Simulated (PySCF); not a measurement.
# Geometry relaxation, with input and output: Si3N2H7Cl

System: Si3N2H7Cl, SMILES Cl[SiH2][SiH]1N[SiH2]N1.
Method: PBE0-D3(BJ)/def2-SVP geometry optimisation, gas phase (PySCF 2.14.0).

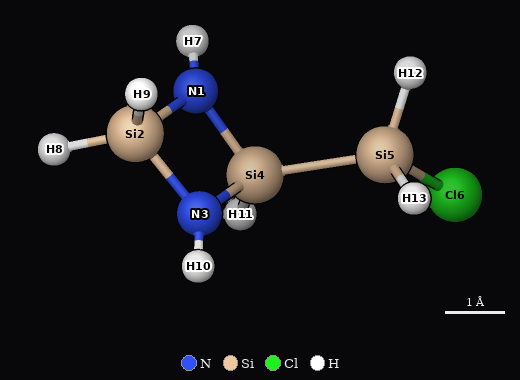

Fig. 1: The input geometry (ball-and-stick view, seen at a tilt; atoms are numbered from 1 in the order of the input). Bond lengths as drawn: Cl–Si 2.03 Å, H–N 0.98 to 1.00 Å, H–Si 1.47 to 1.49 Å, N–Si 1.70 to 1.75 Å and Si–Si 2.30 Å.

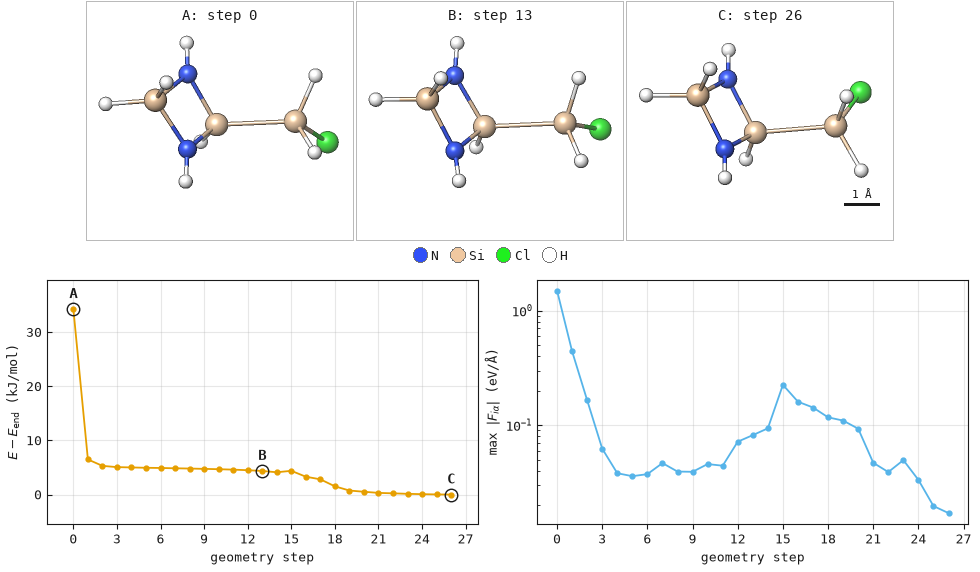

Fig. 2: Frames of the relaxation (ball-and-stick view, seen at a tilt) above the curves, on which the letters mark them (steps are counted from 0).

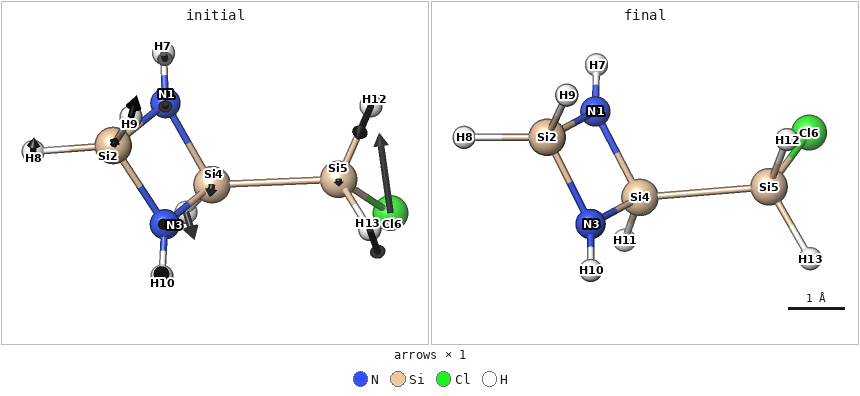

Fig. 3: Before (left) and after (right) the relaxation, at one scale (ball-and-stick view, seen at a tilt). The black arrows give the displacements, at true length. The atom that moves furthest after the best rigid fit is Cl6 (1.46 Å). Largest moves by element: Cl 1.46 Å, H 1.13 Å, N 0.32 Å, Si 0.24 Å. Distances before and after: Si5–Cl6 2.032 → 2.091 Å, N3–Si4 1.697 → 1.747 Å, Si4–Si5 2.298 → 2.345 Å, Si2–H8 1.468 → 1.497 Å. Among the angles that change: H8–Si2–H9 114.2° → 107.0°, Si5–Si4–H11 116.2° → 109.3°, Si4–Si5–H12 117.1° → 111.0°. The energy falls by 34.2 kJ/mol in 26 geometry steps. Largest force component: 1.5 eV/Å at the start, 0.017 eV/Å at the end. (Atoms are counted from 1 in the order of the input.)

The input that produced these results follows, with the program's output.

### The input
```
{"job": {"xc": "PBE0", "basis": "def2-SVP", "d3": "d3bj", "grid": 2, "kind": "geom", "shake": 0.01}, "charge": 0, "multiplicity": 1}
N      0.472542    -1.266979    -0.656524
Si     1.844140    -0.286331    -1.042304
N      0.752396     1.035994    -0.710845
Si    -0.625742     0.083666    -0.437980
Si    -1.474882     0.242644     1.691061
Cl    -3.492382     0.460078     1.593810
H      0.322618    -2.235361    -0.696035
H      2.300899    -0.363971    -2.435127
H      2.922792    -0.410159    -0.044193
H      0.909409     2.025352    -0.768602
H     -1.611872     0.186150    -1.549778
H     -1.257778    -0.907176     2.588392
H     -1.051932     1.418721     2.475530
```

The first line tells a small driver script what to run in PySCF; the rest is the geometry in Å.

Launched with:
```bash
OMP_NUM_THREADS=1 python <driver script> task.json out
```

### Output
```
step   0  E = -1441.36928250  max force = 0.029048
step   1  E = -1441.37985516  max force = 0.008576
step   2  E = -1441.38030778  max force = 0.003208
step   3  E = -1441.38039633  max force = 0.001213
step   4  E = -1441.38041860  max force = 0.000741
step   5  E = -1441.38044336  max force = 0.000698
step   6  E = -1441.38045635  max force = 0.000726
step   7  E = -1441.38047853  max force = 0.000908
step   8  E = -1441.38049655  max force = 0.000766
step   9  E = -1441.38051926  max force = 0.000762
step  10  E = -1441.38054297  max force = 0.000890
step  11  E = -1441.38057333  max force = 0.000862
step  12  E = -1441.38061388  max force = 0.001397
step  13  E = -1441.38066630  max force = 0.001592
step  14  E = -1441.38075848  max force = 0.001826
step  15  E = -1441.38065610  max force = 0.004375
step  16  E = -1441.38107106  max force = 0.003117
step  17  E = -1441.38125459  max force = 0.002776
step  18  E = -1441.38174774  max force = 0.002278
step  19  E = -1441.38204328  max force = 0.002134
step  20  E = -1441.38213040  max force = 0.001812
step  21  E = -1441.38220936  max force = 0.000914
step  22  E = -1441.38224043  max force = 0.000758
step  23  E = -1441.38227514  max force = 0.000965
step  24  E = -1441.38229929  max force = 0.000647
step  25  E = -1441.38231724  max force = 0.000383
step  26  E = -1441.38232687  max force = 0.000332
optimisation converged
```

### Trajectory as extended XYZ (Å, eV, eV/Å), 8 of the 27 frames kept, from step=0 to step=26
```
13
Properties=species:S:1:pos:R:3:forces:R:3 step=0 energy=-39221.65594
N     0.4725   -1.2670   -0.6565   -0.2306   0.4654   0.1136
Si    1.8441   -0.2863   -1.0423   -0.8784   0.1723   0.6227
N     0.7524    1.0360   -0.7108    1.2486   1.4484  -0.2256
Si   -0.6257    0.0837   -0.4380    0.1820  -0.9757  -0.7382
Si   -1.4749    0.2426    1.6911    0.0934   0.0981   0.6780
Cl   -3.4924    0.4601    1.5938   -1.3312   0.0752  -0.1986
H     0.3226   -2.2354   -0.6960   -0.2531  -1.4937  -0.0382
H     2.3009   -0.3640   -2.4351    0.4410  -0.0448  -0.4024
H     2.9228   -0.4102   -0.0442    0.5655  -0.0210  -0.0340
H     0.9094    2.0253   -0.7686   -0.0558   0.3242   0.0204
H    -1.6119    0.1862   -1.5498   -0.4999   0.0442   0.1854
H    -1.2578   -0.9072    2.5884    0.2854  -0.4442   0.0224
H    -1.0519    1.4187    2.4755    0.4330   0.3517  -0.0056
13
Properties=species:S:1:pos:R:3:forces:R:3 step=4 energy=-39221.95897
N     0.4691   -1.2867   -0.6695   -0.0185  -0.0019  -0.0355
Si    1.8584   -0.2758   -0.9848    0.0097   0.0106  -0.0053
N     0.7893    1.0818   -0.7238   -0.0059  -0.0057  -0.0371
Si   -0.6150    0.0714   -0.4689    0.0297  -0.0074   0.0381
Si   -1.5431    0.2528    1.6938    0.0077   0.0020   0.0093
Cl   -3.6157    0.4300    1.5467   -0.0287   0.0007  -0.0070
H     0.3175   -2.2834   -0.7068    0.0033   0.0015   0.0127
H     2.4445   -0.3869   -2.3586    0.0070  -0.0043   0.0016
H     2.9918   -0.4041   -0.0160   -0.0069  -0.0005   0.0130
H     0.9174    2.0812   -0.7732   -0.0027  -0.0003   0.0149
H    -1.7202    0.1936   -1.4749   -0.0082   0.0041   0.0023
H    -1.2514   -0.9517    2.5299    0.0099   0.0016  -0.0028
H    -1.0377    1.4569    2.4222    0.0037  -0.0004  -0.0042
13
Properties=species:S:1:pos:R:3:forces:R:3 step=7 energy=-39221.96060
N     0.4605   -1.2880   -0.6960    0.0066   0.0015  -0.0243
Si    1.8582   -0.2772   -0.9798   -0.0070  -0.0212   0.0467
N     0.7833    1.0798   -0.7450   -0.0217   0.0005  -0.0230
Si   -0.6186    0.0691   -0.4757   -0.0058   0.0164  -0.0264
Si   -1.5357    0.2589    1.6914    0.0090  -0.0083  -0.0040
Cl   -3.6128    0.4005    1.5450    0.0092  -0.0030   0.0058
H     0.3122   -2.2854   -0.7217    0.0023  -0.0039   0.0175
H     2.4888   -0.3965   -2.3326   -0.0059   0.0057  -0.0007
H     2.9555   -0.4054    0.0307    0.0105   0.0034  -0.0161
H     0.9105    2.0800   -0.7744    0.0139   0.0013   0.0174
H    -1.7361    0.1973   -1.4682    0.0020  -0.0001   0.0056
H    -1.2164   -0.9315    2.5377   -0.0049   0.0016   0.0037
H    -1.0447    1.4776    2.4048   -0.0083   0.0061  -0.0021
13
Properties=species:S:1:pos:R:3:forces:R:3 step=11 energy=-39221.96318
N     0.4312   -1.2943   -0.7417   -0.0140  -0.0052   0.0197
Si    1.8516   -0.2992   -0.9502    0.0079   0.0173  -0.0443
N     0.7787    1.0706   -0.7815    0.0328  -0.0063   0.0128
Si   -0.6331    0.0745   -0.5163   -0.0110   0.0006   0.0437
Si   -1.5187    0.2859    1.6625   -0.0326   0.0059  -0.0034
Cl   -3.6039    0.2774    1.5651    0.0034  -0.0077  -0.0025
H     0.2834   -2.2917   -0.7067   -0.0007   0.0019  -0.0066
H     2.5488   -0.4254   -2.2684    0.0006  -0.0069  -0.0026
H     2.9000   -0.4276    0.1110   -0.0046  -0.0054   0.0100
H     0.9378    2.0656   -0.7316   -0.0150  -0.0002  -0.0013
H    -1.7607    0.2146   -1.4931    0.0114   0.0012  -0.0221
H    -1.1049   -0.8397    2.5550    0.0206   0.0055  -0.0023
H    -1.1054    1.5684    2.3119    0.0013  -0.0007  -0.0011
13
Properties=species:S:1:pos:R:3:forces:R:3 step=15 energy=-39221.96543
N     0.3169   -1.3032   -0.8080    0.0236   0.0207   0.1625
Si    1.8282   -0.4244   -0.8836   -0.0315  -0.0547   0.0281
N     0.8675    1.0344   -0.7614   -0.1384  -0.0368   0.1391
Si   -0.6374    0.1456   -0.5849    0.0509  -0.0281  -0.2250
Si   -1.5510    0.4531    1.5540    0.2214   0.0534   0.0190
Cl   -3.4097   -0.4618    1.7227   -0.0595  -0.0350   0.0141
H     0.1021   -2.2769   -0.6532   -0.0049  -0.0301  -0.1182
H     2.5906   -0.5952   -2.1594    0.0214   0.0156   0.0297
H     2.7818   -0.6677    0.2473   -0.0048   0.0262  -0.0175
H     1.0934    1.9705   -0.4581    0.0813   0.0377  -0.1289
H    -1.6648    0.3561   -1.6560   -0.0430   0.0626   0.0848
H    -0.6159   -0.1515    2.5519   -0.0552  -0.0267   0.0350
H    -1.6968    1.9001    1.9047   -0.0612  -0.0049  -0.0228
13
Properties=species:S:1:pos:R:3:forces:R:3 step=19 energy=-39222.00318
N     0.2943   -1.2954   -0.7516    0.0330  -0.0024   0.0146
Si    1.8289   -0.4704   -0.8993    0.0283  -0.0348   0.0492
N     0.9288    1.0104   -0.6767    0.0499  -0.0167  -0.0037
Si   -0.6041    0.1822   -0.5157    0.0210   0.1034  -0.0927
Si   -1.5477    0.4789    1.6109   -0.1097  -0.1030   0.0065
Cl   -3.3366   -0.6034    1.7075    0.0641   0.0200  -0.0166
H     0.0239   -2.2637   -0.8343   -0.0310   0.0043   0.0160
H     2.5334   -0.6327   -2.2098   -0.0172   0.0047  -0.0203
H     2.8329   -0.7691    0.1701    0.0034  -0.0062   0.0028
H     1.2110    1.9765   -0.6079   -0.0381   0.0105   0.0072
H    -1.6324    0.4909   -1.5616   -0.0465  -0.0194   0.0231
H    -0.6477   -0.0334    2.6870    0.0141   0.0274   0.0033
H    -1.8798    1.9082    1.8972    0.0286   0.0124   0.0109
13
Properties=species:S:1:pos:R:3:forces:R:3 step=22 energy=-39222.00855
N     0.2698   -1.2774   -0.7389   -0.0073  -0.0044  -0.0024
Si    1.8250   -0.4920   -0.8740   -0.0193  -0.0049  -0.0153
N     0.9537    1.0145   -0.6939   -0.0157  -0.0120  -0.0122
Si   -0.5991    0.2237   -0.5388    0.0136   0.0166   0.0305
Si   -1.5494    0.4907    1.5888    0.0353   0.0390  -0.0019
Cl   -3.2321   -0.7386    1.7002   -0.0257  -0.0164  -0.0040
H    -0.0330   -2.2380   -0.7960    0.0082  -0.0033   0.0069
H     2.5350   -0.6852   -2.1780    0.0080  -0.0008   0.0087
H     2.8077   -0.7982    0.2127   -0.0001   0.0046   0.0007
H     1.2460    1.9772   -0.6208    0.0050   0.0003  -0.0060
H    -1.6352    0.5295   -1.5789    0.0144   0.0041  -0.0083
H    -0.5993    0.0781    2.6653   -0.0008  -0.0114  -0.0042
H    -1.9842    1.8949    1.8683   -0.0155  -0.0114   0.0074
13
Properties=species:S:1:pos:R:3:forces:R:3 step=26 energy=-39222.01090
N     0.2432   -1.2582   -0.7060   -0.0032   0.0003  -0.0171
Si    1.8172   -0.5175   -0.8602    0.0087   0.0076   0.0024
N     0.9845    1.0160   -0.7277    0.0049   0.0018   0.0118
Si   -0.5855    0.2713   -0.5433   -0.0051  -0.0095  -0.0013
Si   -1.5510    0.5140    1.5803   -0.0101  -0.0127   0.0016
Cl   -3.1722   -0.8056    1.6318    0.0067   0.0045  -0.0015
H    -0.0824   -2.2128   -0.7242   -0.0015   0.0008   0.0121
H     2.5323   -0.7631   -2.1522   -0.0025  -0.0029  -0.0024
H     2.7881   -0.8132    0.2401    0.0000  -0.0028   0.0009
H     1.3035    1.9720   -0.6832    0.0003  -0.0008  -0.0062
H    -1.6103    0.5853   -1.5914   -0.0010   0.0054   0.0003
H    -0.5934    0.1111    2.6538   -0.0019   0.0042   0.0022
H    -2.0692    1.8799    1.8982    0.0046   0.0042  -0.0027
```

### Summary

| quantity | value |
| --- | --- |
| outcome | converged |
| total energy | −1441.382327 hartree |
| dipole moment | 1.95 D |
| point group | C1 |
| hardware | 1 CPU thread, shared host |
| wall time | 3.7 min |
| peak memory | 0.7 GiB |

Hardware used: one thread of Intel Xeon 6975P-C. The machine was shared with other jobs.
